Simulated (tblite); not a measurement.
Geometry relaxation of BSi2H4F2

- system: BSi2H4F2, multiplicity 2, SMILES F[Si](F)B[SiH3]
- method: GFN2-xTB geometry optimisation, gas phase (tblite 0.8.0)

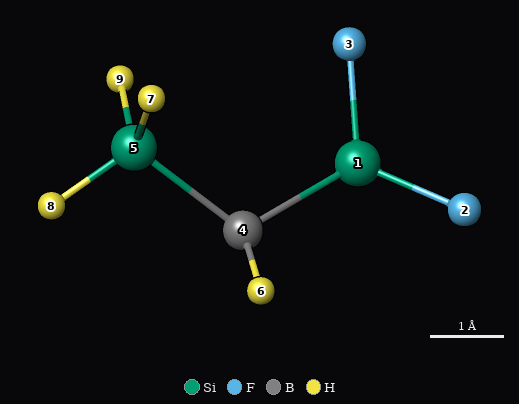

*The structure as given in the input (ball-and-stick view, seen at a tilt; atoms are numbered from 1 in the order of the input).*

**Summary**

```csv
quantity,value
outcome,converged
total energy,−442.4643 eV
hardware,"1 CPU thread, shared host"
wall time,0.82 s
peak memory,0.18 GiB
```

**Input**
```
{"job": {"kind": "relax", "xc": "GFN2-xTB", "basis": "xTB"}, "charge": 0, "multiplicity": 2}
Si     0.805487     1.368668     0.824913
F      1.240204     2.851600     1.444981
F      1.211187     1.047171    -0.755531
B     -0.938555     0.649947     1.433470
Si    -1.920639    -0.383494     0.114175
H     -1.548245     1.380030     2.079136
H     -2.540173     0.487330    -0.823074
H     -2.906487    -1.127456     0.779375
H     -1.022333    -1.263312    -0.563600
```

The first line tells a small driver script what to run in tblite; the rest is the geometry in Å.

Command:
```bash
OMP_NUM_THREADS=1 python <driver script> task.json out
```

**Log**
```
step      E/eV     max force
  0    -441.37802    2.738
  1    -441.64961    1.702
  2    -441.83979    2.460
  3    -441.92208    0.879
  4    -441.99360    0.873
  5    -442.11313    1.576
  6    -442.29269    0.928
  7    -442.32071    0.585
  8    -442.35068    0.685
  9    -442.37451    0.891
 10    -442.39845    0.818
 11    -442.41932    0.504
 12    -442.42941    0.346
 13    -442.43343    0.173
 14    -442.43590    0.234
 15    -442.43986    0.266
 16    -442.44347    0.173
 17    -442.44592    0.153
 18    -442.44769    0.143
 19    -442.44959    0.171
 20    -442.45117    0.157
 21    -442.45221    0.078
 22    -442.45287    0.077
 23    -442.45351    0.085
 24    -442.45449    0.140
 25    -442.45579    0.153
 26    -442.45686    0.101
 27    -442.45733    0.047
 28    -442.45754    0.042
 29    -442.45779    0.053
 30    -442.45821    0.072
 31    -442.45877    0.069
 32    -442.45925    0.056
 33    -442.45953    0.043
 34    -442.45974    0.043
 35    -442.46007    0.063
 36    -442.46073    0.093
 37    -442.46176    0.123
 38    -442.46264    0.100
 39    -442.46306    0.047
 40    -442.46327    0.040
 41    -442.46347    0.044
 42    -442.46373    0.056
 43    -442.46399    0.049
 44    -442.46412    0.024
 45    -442.46417    0.018
 46    -442.46419    0.015
 47    -442.46422    0.019
 48    -442.46426    0.018
 49    -442.46428    0.015
 50    -442.46430    0.006
```

**Trajectory as extended XYZ (Å, eV, eV/Å), 12 of the 26 frames kept, from step=0 to step=50**
```
9
Properties=species:S:1:pos:R:3:forces:R:3 step=0 energy=-441.37802
Si    0.8055    1.3687    0.8249   -2.1150  -0.3910   0.4360
F     1.2402    2.8516    1.4450    0.2570  -0.8240  -0.8360
F     1.2112    1.0472   -0.7555    0.2690   0.6200   1.1060
B    -0.9386    0.6499    1.4335    1.9800   1.2830  -1.3880
Si   -1.9206   -0.3835    0.1142    1.2170   0.3370   0.7910
H    -1.5482    1.3800    2.0791   -0.0870   0.1160   0.8890
H    -2.5402    0.4873   -0.8231   -0.5400   0.5240  -0.7970
H    -2.9065   -1.1275    0.7794   -1.2870  -0.9910   0.4270
H    -1.0223   -1.2633   -0.5636    0.3070  -0.6740  -0.6280
9
Properties=species:S:1:pos:R:3:forces:R:3 step=4 energy=-441.99360
Si    0.7194    1.3885    0.8226   -0.7860  -0.1940   0.2890
F     1.2767    2.7828    1.3688    0.7440   0.3850  -0.2460
F     1.2471    1.1037   -0.6574    0.6790   0.2630  -0.1620
B    -0.9097    0.7408    1.3842   -0.2190   0.1690  -0.1800
Si   -1.8822   -0.3830    0.1524   -0.3920  -0.3020  -0.2030
H    -1.5281    1.3650    2.1397   -0.0190   0.0240   0.6300
H    -2.5628    0.4973   -0.8561    0.0960  -0.3200   0.1410
H    -2.9665   -1.1763    0.7861    0.1040   0.0070  -0.2380
H    -1.0135   -1.3083   -0.6064   -0.2080  -0.0320  -0.0320
9
Properties=species:S:1:pos:R:3:forces:R:3 step=10 energy=-442.39845
Si    0.5866    1.5173    0.7775    0.5640   0.4860  -0.3390
F     1.5066    2.7714    1.2476   -0.0630  -0.2780  -0.0770
F     1.4491    1.1988   -0.5594   -0.1510   0.0490   0.3730
B    -1.0195    0.8255    1.3646   -0.3240   0.0320   0.2860
Si   -1.9402   -0.4233    0.1428   -0.0320   0.1640   0.3560
H    -1.5253    1.3039    2.3371    0.1390  -0.3190  -0.3290
H    -2.5833    0.4070   -0.8844   -0.1880   0.0100  -0.2160
H    -3.0084   -1.2496    0.7271   -0.0130  -0.0390  -0.0410
H    -1.0853   -1.3405   -0.6191    0.0670  -0.1060  -0.0130
9
Properties=species:S:1:pos:R:3:forces:R:3 step=14 energy=-442.43590
Si    0.5765    1.5807    0.7507   -0.0940  -0.0250   0.1000
F     1.5555    2.7641    1.2384    0.0580   0.0610   0.0710
F     1.4767    1.2049   -0.5279   -0.0280  -0.0360  -0.0190
B    -1.0164    0.8416    1.3692    0.0540   0.0160  -0.2270
Si   -1.9553   -0.4063    0.1627   -0.0100  -0.0030  -0.1070
H    -1.5259    1.2574    2.3437    0.0450  -0.0510   0.0220
H    -2.6119    0.3810   -0.9133   -0.0540  -0.0700   0.0410
H    -3.0173   -1.2698    0.7124    0.0240   0.0690   0.0260
H    -1.1015   -1.3433   -0.6021    0.0060   0.0390   0.0940
9
Properties=species:S:1:pos:R:3:forces:R:3 step=18 energy=-442.44769
Si    0.5762    1.6097    0.7587    0.0910  -0.0060  -0.0080
F     1.5810    2.7695    1.2552    0.0070   0.0100   0.0340
F     1.4694    1.1981   -0.5137    0.0150   0.0190  -0.0400
B    -1.0182    0.8544    1.3274   -0.0400   0.0390   0.0800
Si   -1.9646   -0.3970    0.1492   -0.0080  -0.0140  -0.0340
H    -1.5054    1.2158    2.3336   -0.0140   0.0040   0.0450
H    -2.6457    0.3552   -0.9213   -0.0970   0.0090  -0.1050
H    -3.0140   -1.2558    0.7173   -0.0360   0.0150   0.0800
H    -1.0983   -1.3394   -0.5726    0.0810  -0.0760  -0.0520
9
Properties=species:S:1:pos:R:3:forces:R:3 step=22 energy=-442.45287
Si    0.5866    1.6141    0.7653   -0.0270  -0.0350   0.0100
F     1.5922    2.7727    1.2680   -0.0110  -0.0450  -0.0050
F     1.4694    1.2015   -0.5157    0.0150   0.0550   0.0050
B    -1.0231    0.8671    1.3178    0.0240  -0.0170   0.0020
Si   -1.9690   -0.3961    0.1332    0.0060   0.0360  -0.0050
H    -1.4991    1.2020    2.3404   -0.0090   0.0060  -0.0130
H    -2.6758    0.3425   -0.9410    0.0040  -0.0750  -0.0140
H    -3.0169   -1.2436    0.7352    0.0440   0.0430   0.0130
H    -1.0838   -1.3496   -0.5694   -0.0470   0.0330   0.0070
9
Properties=species:S:1:pos:R:3:forces:R:3 step=28 energy=-442.45754
Si    0.5940    1.6057    0.7713    0.0160   0.0150  -0.0130
F     1.5998    2.7571    1.2867    0.0040  -0.0180   0.0330
F     1.4764    1.2296   -0.5206    0.0040   0.0180  -0.0130
B    -1.0222    0.8693    1.3118   -0.0140   0.0280  -0.0030
Si   -1.9716   -0.3790    0.1201   -0.0190  -0.0220   0.0170
H    -1.4987    1.1904    2.3396    0.0120   0.0020  -0.0290
H    -2.7063    0.2951   -0.9737    0.0250   0.0000  -0.0010
H    -3.0006   -1.2127    0.7632   -0.0220  -0.0230   0.0260
H    -1.0902   -1.3449   -0.5645   -0.0040  -0.0010  -0.0170
9
Properties=species:S:1:pos:R:3:forces:R:3 step=32 energy=-442.45925
Si    0.5988    1.6048    0.7673   -0.0120   0.0230  -0.0110
F     1.6044    2.7450    1.3102   -0.0060  -0.0440   0.0060
F     1.4814    1.2488   -0.5307    0.0010   0.0290   0.0150
B    -1.0255    0.8773    1.2996    0.0190   0.0090   0.0280
Si   -1.9784   -0.3838    0.1262   -0.0120  -0.0030  -0.0550
H    -1.4968    1.1937    2.3317    0.0160   0.0170  -0.0340
H    -2.7015    0.2798   -0.9833   -0.0100  -0.0010   0.0370
H    -3.0043   -1.2133    0.7840    0.0070  -0.0020  -0.0110
H    -1.0976   -1.3418   -0.5712   -0.0030  -0.0290   0.0240
9
Properties=species:S:1:pos:R:3:forces:R:3 step=36 energy=-442.46073
Si    0.5981    1.6142    0.7616    0.0010  -0.0140  -0.0100
F     1.6169    2.7226    1.3374    0.0240   0.0230   0.0380
F     1.4894    1.2785   -0.5341    0.0120   0.0090  -0.0390
B    -1.0253    0.8846    1.2861   -0.0290  -0.0530  -0.0560
Si   -1.9859   -0.3834    0.1182    0.0480  -0.0100   0.0790
H    -1.4897    1.1945    2.3197   -0.0250   0.0340   0.0290
H    -2.7168    0.2568   -0.9920   -0.0460   0.0410  -0.0230
H    -3.0015   -1.2070    0.8011    0.0090   0.0040  -0.0270
H    -1.1046   -1.3503   -0.5642    0.0050  -0.0360   0.0080
9
Properties=species:S:1:pos:R:3:forces:R:3 step=40 energy=-442.46327
Si    0.5988    1.6181    0.7451    0.0230  -0.0270   0.0150
F     1.6238    2.6820    1.3924    0.0090   0.0110  -0.0060
F     1.5001    1.3318   -0.5561    0.0050   0.0180  -0.0130
B    -1.0245    0.8837    1.2663    0.0070   0.0390   0.0070
Si   -1.9877   -0.3956    0.1207    0.0040   0.0070  -0.0030
H    -1.4868    1.2272    2.2936   -0.0230  -0.0200  -0.0160
H    -2.7271    0.2482   -0.9888   -0.0040  -0.0130   0.0270
H    -2.9995   -1.2084    0.8192   -0.0110  -0.0090  -0.0240
H    -1.1166   -1.3764   -0.5586   -0.0110  -0.0050   0.0130
9
Properties=species:S:1:pos:R:3:forces:R:3 step=46 energy=-442.46419
Si    0.6081    1.6157    0.7451    0.0040  -0.0010   0.0080
F     1.6326    2.6703    1.4085    0.0100   0.0050  -0.0060
F     1.5061    1.3575   -0.5647   -0.0020   0.0070   0.0020
B    -1.0233    0.8921    1.2568   -0.0010  -0.0150  -0.0010
Si   -1.9883   -0.3961    0.1212   -0.0010  -0.0080   0.0080
H    -1.4925    1.2293    2.2826   -0.0020   0.0040  -0.0070
H    -2.7381    0.2374   -0.9843   -0.0040   0.0060  -0.0090
H    -3.0008   -1.2087    0.8190   -0.0070  -0.0020   0.0040
H    -1.1233   -1.3870   -0.5503    0.0040   0.0040   0.0010
9
Properties=species:S:1:pos:R:3:forces:R:3 step=50 energy=-442.46430
Si    0.6101    1.6146    0.7472   -0.0060  -0.0020   0.0020
F     1.6356    2.6696    1.4087    0.0040   0.0030   0.0020
F     1.5060    1.3629   -0.5652   -0.0010  -0.0010  -0.0030
B    -1.0221    0.8896    1.2561    0.0020   0.0010   0.0010
Si   -1.9899   -0.3979    0.1220    0.0010   0.0020  -0.0020
H    -1.4942    1.2315    2.2790    0.0000   0.0000  -0.0010
H    -2.7386    0.2375   -0.9844    0.0010  -0.0020   0.0030
H    -3.0031   -1.2100    0.8200   -0.0010   0.0010  -0.0010
H    -1.1233   -1.3872   -0.5495    0.0010  -0.0020  -0.0020
```

Hardware: one thread of Intel Xeon 6975P-C. The machine was shared with other jobs.
